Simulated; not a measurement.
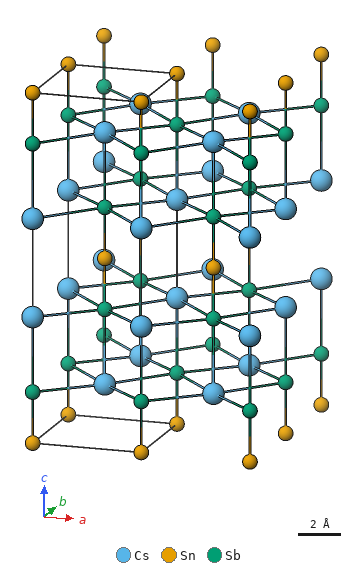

This is the input geometry for a relaxation of a crystal of Cs2SnSb2 (built on the K2NiO2-139 type type). Style: ball-and-stick. Shown: the conventional cell (2 times the calculation's cell), repeated 2 × 2 × 1 with one cell outlined, slightly off an axis. Lengths and directions refer to the drawn axes.

Computed with DFT, r2SCAN+rVV10, plane waves, PAW.

The input:
```yaml
crystal:
  lattice:
    - [-2.7887451382, 2.7887451382, 8.8521806588]
    - [2.7887451382, -2.7887451382, 8.8521806588]
    - [2.7887451382, 2.7887451382, -8.8521806588]
  atoms:
    - { symbol: Cs, position: [0.6403998395, 0.6403998395, 0.0] }
    - { symbol: Cs, position: [0.3596001605, 0.3596001605, 0.0] }
    - { symbol: Sn, position: [0.0, 0.0, 0.0] }
    - { symbol: Sb, position: [0.1455595604, 0.1455595604, 0.0] }
    - { symbol: Sb, position: [0.8544404396, 0.8544404396, 0.0] }
kpoints:
  mp_grid: { grid: [6, 6, 6] }
hamiltonian:
  xc: r2scan
  dispersion: rvv10
scf:
  occupations: { method: fermi_dirac, width: 0.03 }
relax:
  f_tol: 0.01
  cell: {}
  max_steps: 120
```

Command:
```bash
dft run input.yaml --threads 2 --pin off --max-ram 2211MiB --backend cpu --events-out ev --progress --plain --runs-dir out
```

Question: What does the optimiser find from here?

Answer: Over 3 accepted moves (4 points after the start) the energy falls by 6.6 meV per cell of the calculation. The largest force component goes from 0.055 to 0.0033 eV/Å. Pressure: 0.09 GPa at the start and −0.01 GPa at the end. The SCF was repeated once at an unchanged geometry on a basis and grid sized afresh for the cell, which shifted the energy by less than 0.05 meV per cell of the calculation at most. The largest moves relative to the cell, 0.076 Å, are those of Cs1 and Cs2. Cs1 goes along −c. Largest moves by element: Cs 0.076 Å, Sb 0.017 Å. Sn stays in place. The drawn cell changes as follows: a = b 5.577 → 5.616 Å (+0.7 %), c 17.704 → 17.568 Å (−0.8 %); the volume changes by +0.6 %. Near-neighbour distances that change, for instance: Cs1–Sb4 3.945 → 3.975 Å, Cs1–Sb5 3.789 → 3.820 Å. Among the angles between lasting bonds that change: Sb4–Cs1–Sb4 177.3° → 174.7°, Cs1–Sb4–Cs1 177.3° → 174.7°. The space group stays I4/mmm (No. 139). Cost: 2.6 min on 2 threads of Arm Neoverse V1, on a shared host, peak memory 1.5 GiB.

Final geometry:

```xyz
5
Lattice="-2.8081 2.8081 8.7841 2.8081 -2.8081 8.7841 2.8081 2.8081 -8.7841" Properties=species:S:1:pos:R:3 pbc="T T T"
Cs    2.8081    2.8081    2.3905
Cs    0.0000    0.0000    6.3936
Sn    2.8081    2.8081   -8.7841
Sb    0.0000    0.0000    2.5737
Sb    0.0000    0.0000   14.9945
```

After the run, drawn alike:

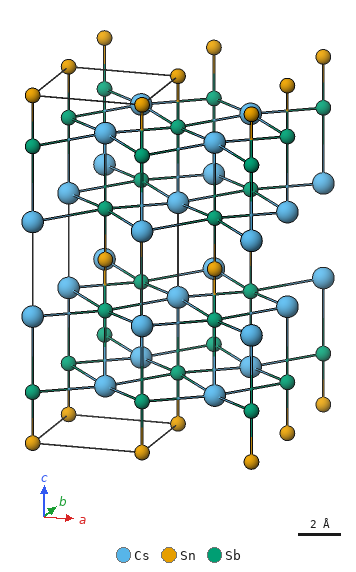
